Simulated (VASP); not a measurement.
# free-standing square Ni monolayer, spacing 2.778 A: magnetic anisotropy, part 2 of 2

Aim: the energy of free-standing square Ni monolayer, spacing 2.778 A with the moments along several directions.

VASP 6.6.1, plane waves and PAW; the level of theory is named at each step.

Still holding for the runs below: The cell holds one magnetic atom, so no antiferromagnetic order fits into it.

So far, largest orbital moment (μB): step 3 (spin-orbit coupling, axis 0×0×1) 0.169.

## (4) Spin-orbit coupling, axis 1×0×0

Level of this step: PBE, spin-orbit coupling, spin-polarised from a ferromagnetic start (one magnetic atom a cell); plane waves and PAW (Ni) (VASP).

Contents of INCAR:

```
SYSTEM = Ni
PREC = Normal
ENCUT = 350
EDIFF = 1E-08
NELM = 150
ISMEAR = 1
SIGMA = 0.1
LREAL = .FALSE.
ALGO = Normal
GGA = PE
LNONCOLLINEAR = .TRUE.
MAGMOM = 0 0 0.995
NBANDS = 22
GGA_COMPAT = .FALSE.
LASPH = .TRUE.
LSORBIT = .TRUE.
LORBMOM = .TRUE.
ISYM = -1
LMAXMIX = 4
LORBIT = 11
LWAVE = .FALSE.
LCHARG = .FALSE.
KPAR = 4
AMIX = 0.2
BMIX = 1E-04
AMIX_MAG = 0.8
BMIX_MAG = 1E-04
SAXIS = 1 0 0
ICHARG = 11
ISIF = 0
```

Contents of POSCAR:

```
Ni
1.0
    2.7780000000      0.0000000000      0.0000000000
    0.0000000000      2.7780000000      0.0000000000
    0.0000000000      0.0000000000     14.0000000000
Ni
1
Direct
    0.0000000000      0.0000000000      0.5000000000
```

Contents of KPOINTS:

```
Automatic mesh
0
Gamma
12 12 1
0 0 0
```

The projector-augmented-wave data sets are Ni (PBE family, release 64).

The WAVECAR or CHGCAR of an earlier step is read.

On the command line:

```sh
$ mpirun -np 4 vasp_ncl
```

Log:

```text
[... set-up lines as in an earlier step ...]
 entering main loop
       N       E                     dE             d eps       ncg     rms          rms(c)
DAV:   1     0.407406695935E+02    0.40741E+02   -0.28650E+03  6360   0.515E+02
DAV:   2    -0.158652400435E+01   -0.42327E+02   -0.39919E+02  7122   0.156E+02
DAV:   3    -0.308032643891E+01   -0.14938E+01   -0.14831E+01  7436   0.353E+01
DAV:   4    -0.309500423542E+01   -0.14678E-01   -0.14674E-01  8154   0.385E+00
DAV:   5    -0.309517996119E+01   -0.17573E-03   -0.17572E-03  7410   0.293E-01
DAV:   6    -0.309519022859E+01   -0.10267E-04   -0.10268E-04  9014   0.570E-02
DAV:   7    -0.309519031080E+01   -0.82211E-07   -0.82001E-07  7682   0.535E-03
DAV:   8    -0.309519031333E+01   -0.25325E-08   -0.25204E-08  7130   0.699E-04
   1 F= -.30951903E+01 E0= -.30950811E+01  d E =-.327671E-03  mag=     0.0000     0.0000     0.9580
```

Wall time 31 s (4 MPI ranks of AMD EPYC 7R43, shared host); peak memory 1.3 GiB.

OUTCAR, selected parts (step 4):

```text
 Found    144 irreducible k-points:

   NELECT =      10.0000    total number of electrons

 E-fermi :  -3.4002

 k-point     1 :       0.0000    0.0000    0.0000
  band No.  band energies     occupation
    ...
      5      -4.6583      1.00000
      6      -4.5542      1.00000
      7      -4.4905      1.00000
      8      -4.2930      1.00000
      9      -4.1052      1.00000
     10      -3.2523     -0.02858
     11      -3.2130     -0.01182
     12      -3.1524     -0.00128
     13      -1.7393     -0.00000
     14      -1.7162     -0.00000
    ...

 k-point     2 :       0.0833    0.0000    0.0000
  band No.  band energies     occupation
    ...
      5      -4.6431      1.00000
      6      -4.6178      1.00000
      7      -4.4812      1.00000
      8      -4.3207      1.00000
      9      -4.0854      1.00000
     10      -3.3452      0.10401
     11      -3.2085     -0.01035
     12      -3.2030     -0.00875
     13      -1.5375     -0.00000
     14      -1.5266     -0.00000
    ...

  FREE ENERGIE OF THE ION-ELECTRON SYSTEM (eV)
  ---------------------------------------------------
  free  energy   TOTEN  =        -3.0951903133 eV

  energy  without entropy=       -3.0948626425  energy(sigma->0) =       -3.09508109

 orbital moment (x)

 # of ion     p       d       tot
 ----------------------------------------
  1        -0.000   0.246   0.246
 ----------------------------------------
           -0.000   0.246   0.246

 orbital moment (y)

 # of ion     p       d       tot
 ----------------------------------------
  1         0.000  -0.000  -0.000
 ----------------------------------------
            0.000  -0.000  -0.000

 orbital moment (z)

 # of ion     p       d       tot
 ----------------------------------------
  1         0.000   0.000   0.000
 ----------------------------------------
            0.000   0.000   0.000

 Spin-Orbit-Coupling matrix elements
 Ion:    1  E_soc:     -0.0278404

 total charge
# of ion       s       p       d       tot
------------------------------------------
    1        0.398   0.100   8.267   8.764

 magnetization (x)
# of ion       s       p       d       tot
------------------------------------------
    1        0.000  -0.000   0.000   0.000

 magnetization (z)
# of ion       s       p       d       tot
------------------------------------------
    1       -0.000  -0.007   0.997   0.989

[... 9 parts as in an earlier step ...]

[... 4 further parts left out ...]
```

Numbers from this step:

* free energy (TOTEN): -3.095 eV
* energy at zero smearing: -3.095 eV
* Fermi energy: -3.400 eV

Orbital moment by atom:

```csv
atom,x (μB),y (μB),z (μB),size
Ni1,0.246,0.000,0.000,0.246
```

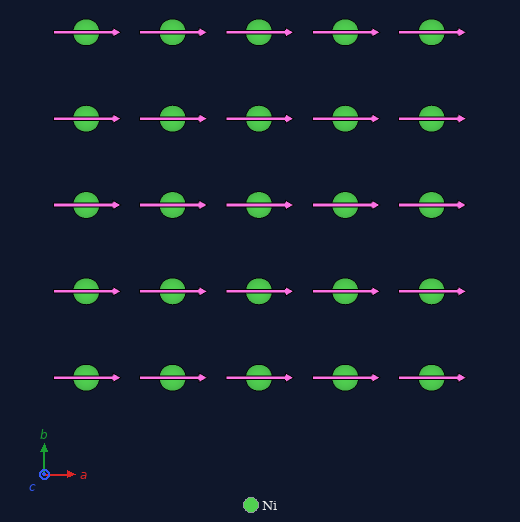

Orbital moment as arrows, the longest 0.246 μB. 4×4×1 cells are drawn. Some periodic images of atoms are drawn too.

On-site spin-orbit energy by atom:

```
atom  on-site spin-orbit energy (eV)
 Ni1                         -0.0278
```

Spin moments are printed in the frame of SAXIS, so no table in Cartesian axes is made from them.

Energy at zero smearing: -3.09508 eV.

## (5) Summary

This step: magnetic anisotropy, PBE with spin-orbit coupling; plane waves and PAW (VASP 6.6.1).

No new run; the numbers come from the runs before.

This step gave:

```
anisotropy energy : 1.306 meV/magnetic atom
```

Anisotropy, by row:

```
axis (Cartesian)  energy above the easiest (meV/magnetic atom)  orbital moment of the cell (μB)  sum of on-site spin-orbit energies (eV)
           0 0 1                                         1.306                            0.169                                 -0.02553
           1 0 0                                             0                            0.246                                 -0.02784
```

## (6) Outcome

| Property | Result |
| --- | --- |
| anisotropy energy | 1.31 meV/magnetic atom |

**Reading.** The directions run span 1.306 meV a magnetic atom. The easiest of the directions run is (1 0 0). In a metal this k mesh leaves noise of 0.1 meV or more, so only larger differences count. Spin moments are printed in the frame of SAXIS, whose z axis is the direction run. The density was held from the collinear run (force theorem), which is less safe where spin-orbit coupling is strong.

[Lines on the potential files, build, host, timing and source positions are cut from VASP's logs without a mark.]

[Logs are printed without paths, hosts, clocks, repeated set-up lines and the standing remarks that a program may print on its own settings, such as how far it seeks lower states.]

[Hosts, paths, dates, database ids (printed as entryN), source tags and the programs' standing remarks are cut or masked in the printed files.]

[Runs that stopped without an error message from VASP are left out.]

[In band tables of VASP the shares of atoms and orbitals are scaled to a sum of 1 inside the atoms' spheres.]
